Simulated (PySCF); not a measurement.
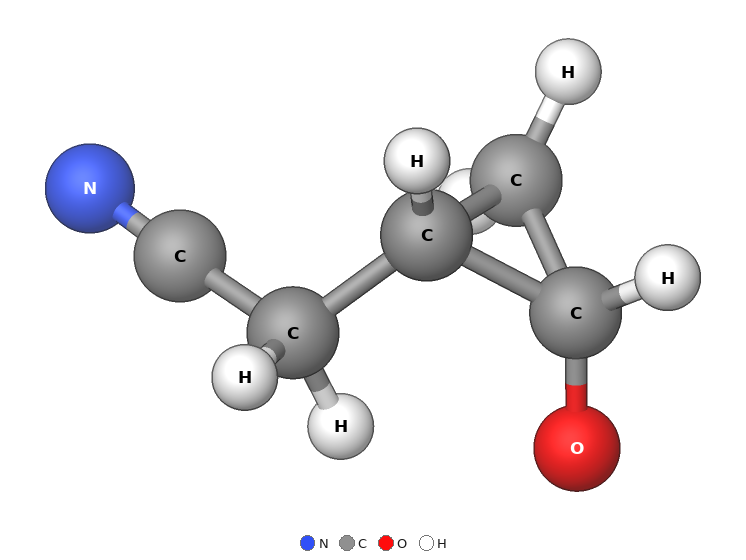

Charge −1, singlet. The computed structure is the end point of a GFN2-xTB optimisation. No frequency run is at hand to confirm it as a minimum. Level of theory: PBE0/def2-SVPD, gas phase (PySCF 2.14.0).

> What is the mean static polarisability?

79.4 bohr³.

> Give the HOMO energy (Kohn–Sham orbital) at this level.

−0.34 eV.

The TDDFT PBE0/def2-SVPD run behind this (13 atoms in its input) took 22 s (wall time) on one thread of Arm Neoverse V1, with a peak memory of 0.77 GiB. The host was shared with other jobs, which can slow a run.
